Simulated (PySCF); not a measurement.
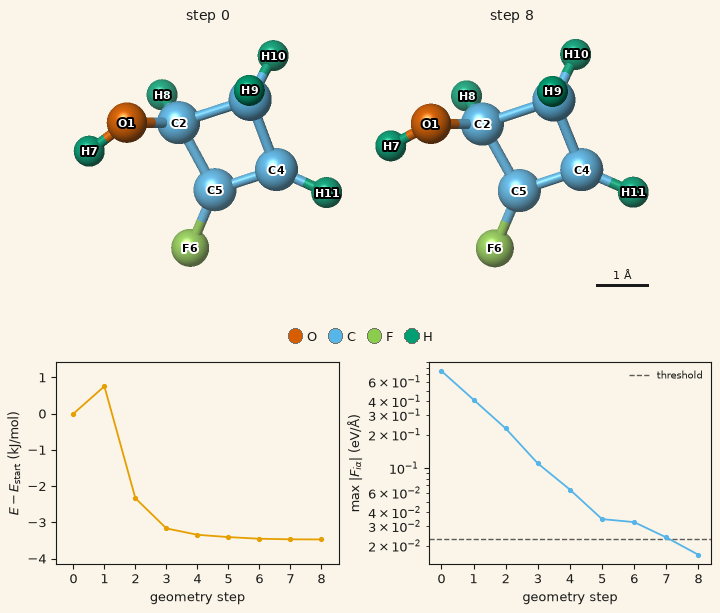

First and last geometry of a relaxation of C$_{4}$H$_{5}$FO, with the history of the run. Style: ball-and-stick. Shown at a tilt.

The start comes from GFN2-xTB.

Theory: PBE0-D3(BJ)/def2-SVP geometry optimisation, gas phase in PySCF 2.14.0, density-fitted response routines. 

### What do the curves and the structures tell?

It converged. After 8 geometry steps the energy has fallen by 3.47 kJ/mol. Largest force component: 0.75 eV/Å at the start, 0.017 eV/Å at the end. The atom that moves furthest after the best rigid fit is an H atom (0.13 Å). By element the largest moves are H 0.13 Å, F 0.05 Å, C 0.03 Å, O 0.03 Å. Among the contacts that change: C–F 1.339 → 1.320 Å, C–H 1.072 → 1.090 Å, C–H 1.087 → 1.102 Å, C–C 1.325 → 1.335 Å. The run took about 30 core-seconds on a shared host.
